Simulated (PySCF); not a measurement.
## NMR shielding calculation of C₅H₈OSi

The run: NMR shielding calculation of C₅H₈OSi. Method and program: GIAO PBE0/ANO-RCC-VDZP NMR shielding, non-relativistic, gas phase (PySCF 2.14.0).

The geometry comes from this level: GFN2-xTB. It belongs to a series of runs on one base structure; here: PBE0/ANO-RCC-VDZP; guess atom. Figures and captions count atoms from 1; the log counts them from 0 in places.

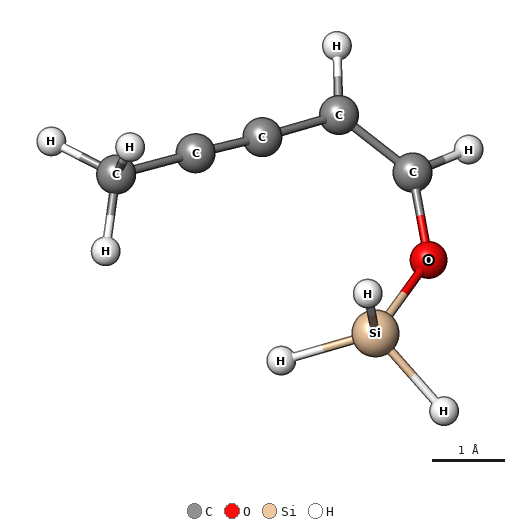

Fig. 1: The structure (ball-and-stick view, seen at a tilt).

The input
```
{"job": {"kind": "nmr", "xc": "PBE0", "basis": "ANO-RCC-VDZP", "pop": false, "scf": {"guess": "atom"}}, "charge": 0, "multiplicity": 1}
C     -1.639853     0.064679    -2.479648
C     -1.288496    -0.239050    -1.111702
C     -0.974772    -0.481435     0.025399
C     -0.654233    -0.787016     1.361140
C      0.507779    -0.503887     1.954747
O      1.575120     0.105306     1.426445
Si     1.985687     0.737017    -0.015675
H     -1.066594     0.924095    -2.828115
H     -2.703618     0.292221    -2.553342
H     -1.417971    -0.788852    -3.121098
H     -1.419764    -1.287322     1.937373
H      0.669503    -0.776301     2.992518
H      3.327566     1.183662     0.337718
H      1.987914    -0.280087    -1.065561
H      1.107317     1.844960    -0.387768
```

The first line tells a small driver script what to run in PySCF; the rest is the geometry in Å.

Hardware: 1 CPU thread, shared host.

Run as:
```bash
OMP_NUM_THREADS=1 python <driver script> task.json out
```

Log
```
final grid: 122152 points
cycle   1  E = -559.2222452560  dE =  1.891e+00  |g| = 1.057e+00  |ddm| = 5.480e+00
cycle   2  E = -559.1391404571  dE =  8.310e-02  |g| = 1.264e+00  |ddm| = 2.134e+00
cycle   3  E = -559.4994120886  dE = -3.603e-01  |g| = 2.404e-01  |ddm| = 1.311e+00
cycle   4  E = -559.5101358038  dE = -1.072e-02  |g| = 6.375e-02  |ddm| = 2.379e-01
cycle   5  E = -559.5109052731  dE = -7.695e-04  |g| = 3.441e-02  |ddm| = 1.042e-01
cycle   6  E = -559.5112176785  dE = -3.124e-04  |g| = 7.832e-03  |ddm| = 4.398e-02
cycle   7  E = -559.5112298516  dE = -1.217e-05  |g| = 3.456e-03  |ddm| = 9.556e-03
cycle   8  E = -559.5112327569  dE = -2.905e-06  |g| = 6.489e-04  |ddm| = 3.655e-03
cycle   9  E = -559.5112328609  dE = -1.039e-07  |g| = 1.282e-04  |ddm| = 7.508e-04
cycle  10  E = -559.5112328647  dE = -3.833e-09  |g| = 4.199e-05  |ddm| = 1.488e-04
cycle  11  E = -559.5112328652  dE = -4.836e-10  |g| = 6.717e-06  |ddm| = 5.028e-05
converged SCF energy = -559.5112328652

GIAO shielding tensors (ppm)
atom      isotropic    diamagn.    paramagn.     s11        s22        s33       span
  0 C      187.231     246.294     -59.063    181.441    181.545    198.707     17.266
  1 C       98.146     261.583    -163.436     21.563     50.661    222.215    200.652
  2 C      116.701     262.491    -145.790     32.513     45.225    272.366    239.853
  3 C      101.478     254.788    -153.310     14.767    126.778    162.889    148.122
  4 C       39.256     245.978    -206.722    -67.437     67.751    117.455    184.892
  5 O      240.976     385.214    -144.238    154.396    219.183    349.349    194.954
  6 Si     451.631     890.089    -438.458    413.430    422.538    518.924    105.494
  7 H       29.653      32.067      -2.414     24.771     28.500     35.687     10.916
  8 H       29.494      28.833       0.660     24.413     27.616     36.452     12.039
  9 H       29.505      30.055      -0.550     24.467     27.747     36.300     11.833
 10 H       26.676      31.478      -4.802     23.586     27.350     29.092      5.506
 11 H       25.216      29.533      -4.317     22.292     25.494     27.862      5.570
 12 H       26.734      30.248      -3.514     23.028     25.564     31.610      8.582
 13 H       26.002      32.665      -6.663     22.835     25.767     29.404      6.569
 14 H       25.999      32.846      -6.847     22.845     25.763     29.389      6.543
```

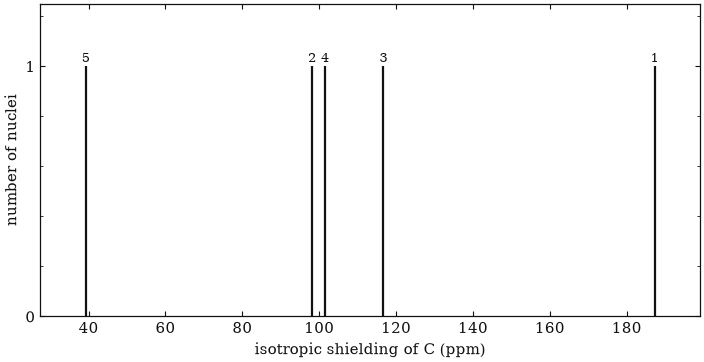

Fig. 2: Isotropic shieldings of the carbon nuclei in this fixed geometry, labelled by atom number; shielding grows to the right, so chemical shift grows to the left. The least shielded is C5 (39.3 ppm), the most shielded C1 (187.2 ppm).

Key numbers

| quantity | value |
| --- | --- |
| outcome | converged |
| total energy | −559.511233 hartree |
| HOMO | −6.15 eV |
| LUMO | −0.18 eV |
| dipole moment | 1.19 D |
| isotropic shielding, C | 39.3 to 187.2 ppm |
| isotropic shielding, O | 241.0 ppm |
| isotropic shielding, Si | 451.6 ppm |
| isotropic shielding, H | 25.2 to 29.7 ppm |
| wall time | 31 s |
| peak memory | 0.74 GiB |

Notes

Settings chosen away from the usual ones: PBE0/ANO-RCC-VDZP; guess atom.

Hardware: one thread of Arm Neoverse V1. The machine was shared with other jobs.
